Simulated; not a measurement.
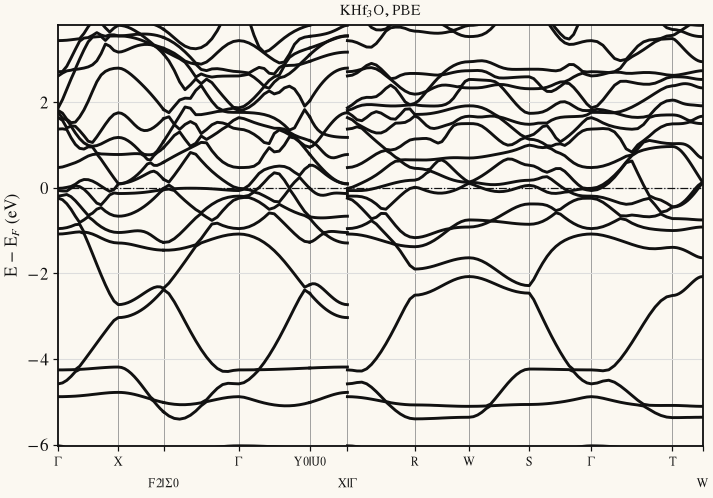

Band structure. Energies are counted from the Fermi level.

System: KHf₃O, space group Immm (No. 71), 5 atoms in the cell.

Space group Immm (No. 71). a = 4.847 Å, b = 5.377 Å, c = 9.722 Å, α = 90.00°, β = 90.00°, γ = 90.00°
```
atom  site  symmetry       x       y       z
   K    2a       mmm  0.0000  0.0000  0.0000
  Hf    4j       mm2  0.0000  0.5000  0.7074
  Hf    2d       mmm  0.0000  0.5000  0.0000
   O    2b       mmm  0.5000  0.0000  0.0000
```

Method: DFT PBE, scalar-relativistic, plane waves, PAW, no spin polarisation, 10×10×10 k mesh, 420 eV cutoff, Gaussian smearing of 0.1 eV.

Metal, semiconductor or insulator?

A metal: bands cross the Fermi level along this path.

Which levels at W lie nearest to the Fermi level?

At W the nearest levels lie 0.75 eV below and 0.11 eV above the Fermi level.

The structure is an invented one, so it need not be a known or stable phase. The electron count is odd and the run has no spin polarisation, so a magnetic state may lie lower. Spin-orbit coupling is left out, which matters for Hf.

Time and hardware: the PBE single point behind this (5 atoms in its input) took 3.9 min of wall time on one thread of Arm Neoverse V2, with a peak memory of 1.5 GiB. Launch command: `dft run input.yaml --threads 1 --pin off --max-ram 2560MiB --backend cpu --events-out ev --progress --plain --runs-dir out`. The host was shared with other jobs. The program was a development build.
